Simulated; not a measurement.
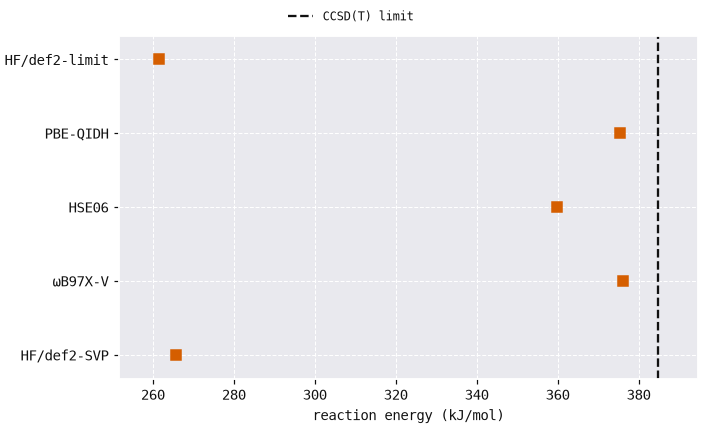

Electronic reaction energy of CH₅GaOS (C[O][GaH][SH]) → CH₄GaO (C[O][GaH]) [doublet] + HS ([SH]) [doublet] (SMILES in brackets) at several levels (functionals in def2-TZVPP unless a basis is named), isolated molecules at PBE0-D4 triple-zeta geometries, minima by their frequencies, no zero-point or thermal terms. The line is frozen-core CCSD(T) at the basis limit (MP2 extrapolated from triple and quadruple zeta, plus CCSD(T) less MP2 in a smaller set). PBE-QIDH holds a correlation term that converges slowly with the basis, so part of the distance to the limit is basis error. No dispersion term is added to PBE-QIDH and HSE06. The distance of HF/def2-SVP to the limit includes basis error. The limit lies 16.4 kJ/mol from CCSD(T)/def2-TZVPP, so the line itself is uncertain by a part of that.

Question: What do zero-point energy and temperature add?

Answer: Zero-point change −13.7 kJ/mol; at 298.15 K and 1 bar the CCSD(T) limit plus thermal terms gives an enthalpy of reaction of 374.8 and a free energy of 328.3 kJ/mol (harmonic PBE0-D4 modes, ideal gas).

Question: Give the values.

Answer:
| level | kJ/mol | less CCSD(T) limit |
| --- | --- | --- |
| HF/def2-limit | 261.5 | −123.2 |
| PBE-QIDH | 375.4 | −9.3 |
| HSE06 | 359.8 | −24.9 |
| ωB97X-V | 376.0 | −8.7 |
| HF/def2-SVP | 265.7 | −119.0 |
| CCSD(T) limit | 384.7 | 0.0 |

Known limits of this run: no scalar relativity up to krypton; outer-core shells are correlated without core-valence functions, which makes the correlated values less sure; one conformer of each flexible molecule.
